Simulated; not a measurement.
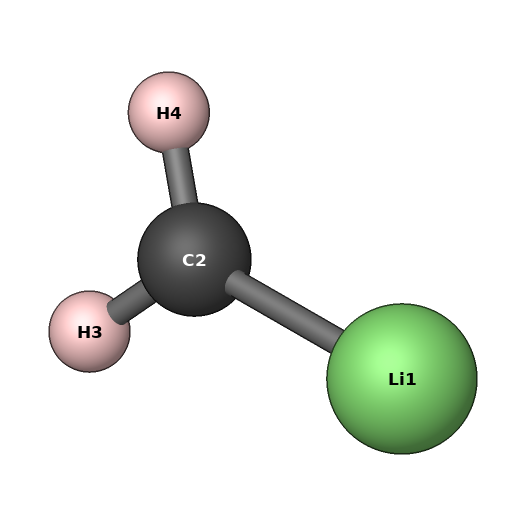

The questions are on Mulliken charges. The species has charge +1 and is a spin singlet. The computed structure is the end point of a PBE0-D4/def2-TZVP optimisation. No frequency run is at hand to confirm it as a minimum. Method: RKS PBE0-D4/def2-TZVP.

List the Mulliken charges.

| atom | value (e) |
| --- | --- |
| Li1 | 0.92 |
| C2 | −0.36 |
| H3 | 0.22 |
| H4 | 0.22 |

Mulliken values depend strongly on the basis set and can even reverse the polarity of a bond.

The PBE0-D4/def2-TZVP run behind this (4 atoms in its input) took 2 s of wall time on 2 threads of Arm Neoverse V2. The host was shared, and the program was a development build.
